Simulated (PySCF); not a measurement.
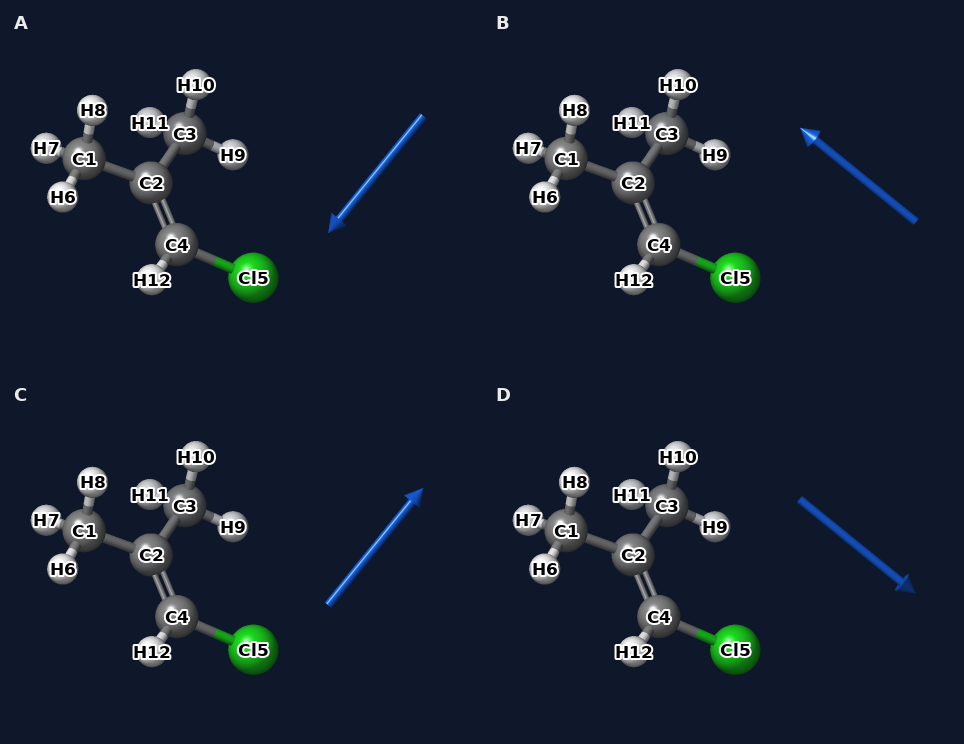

The same molecule four times, each with an arrow. The computed structure is the end point of a GFN2-xTB optimisation. No frequency run is at hand to confirm it as a minimum. Method: B3LYP/pcJ-1, gas phase (PySCF 2.14.0).

Which arrow points along the dipole moment, from the negative to the positive end?

Answer. B. The dipole moment is 1.99 D; it points from the side of Cl5 to the side of H7, H8 (the outermost atoms at the two ends).

Timing: the B3LYP/pcJ-1 indirect spin-spin coupling run behind this (12 atoms in its input) took 18 s of wall time on one thread (processor not recorded).
